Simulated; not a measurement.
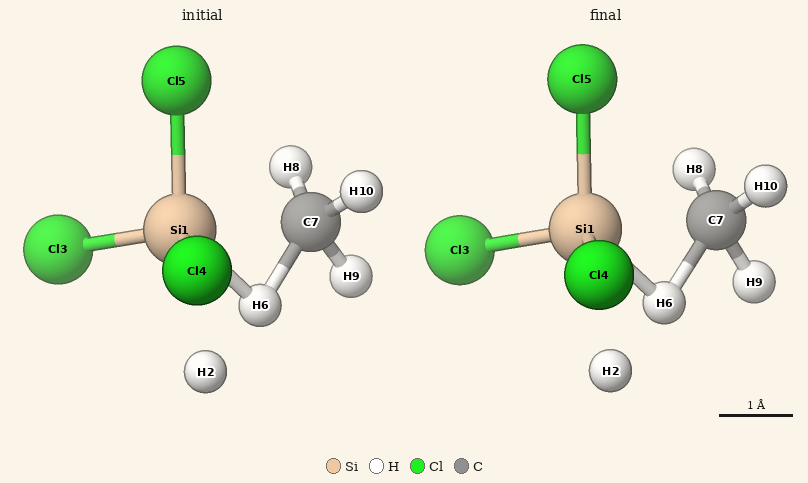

The structure of CH₅Cl₃Si before (left) and after (right) a constrained relaxation, at one scale.

Style: ball-and-stick. Shown at a tilt.

The reaction that was planned forms Si1–C7, H2–H6 and breaks Si1–H2, H6–C7 (atoms numbered from 1 in input order).

Level of theory: RKS PBE0-D4/def2-SVP. (held fixed: the distance between atoms 1 (Si) and 7 (C), the distance between atoms 2 (H) and 6 (H), the distance between atoms 1 (Si) and 2 (H), the distance between atoms 6 (H) and 7 (C), counting from 1; force threshold 0.04 eV/Å; at most 150 steps)

### Summarise the run.

H9 moves most after the best rigid fit: 0.12 Å. Largest moves by element: H 0.12 Å, Cl 0.07 Å, C 0.03 Å, Si 0.03 Å. Near-neighbour distances that change, for instance: Si1–Cl3 2.017 → 2.047 Å, Si1–H6 1.733 → 1.704 Å, C7–H10 1.084 → 1.099 Å, Si1–Cl5 2.076 → 2.090 Å. Among the angles between lasting bonds that change: H6–C7–H9 79.3° → 73.4°, H6–C7–H8 127.7° → 123.5°, Cl3–Si1–Cl4 124.9° → 121.2°. Over 3 geometry steps the energy falls by 0.071 eV. Largest force component left free by the constraints: 0.59 eV/Å at the start, 0.035 eV/Å at the end.

The PBE0-D4/def2-SVP run behind this (10 atoms in its input) took 16 s of wall time on 8 threads of Intel Xeon at 2.5 GHz. The command was `dft run in.yaml --threads 8 --pin off --events-out ev --progress --plain --max-ram 19148MiB`. The host was shared, and the program was a development build.
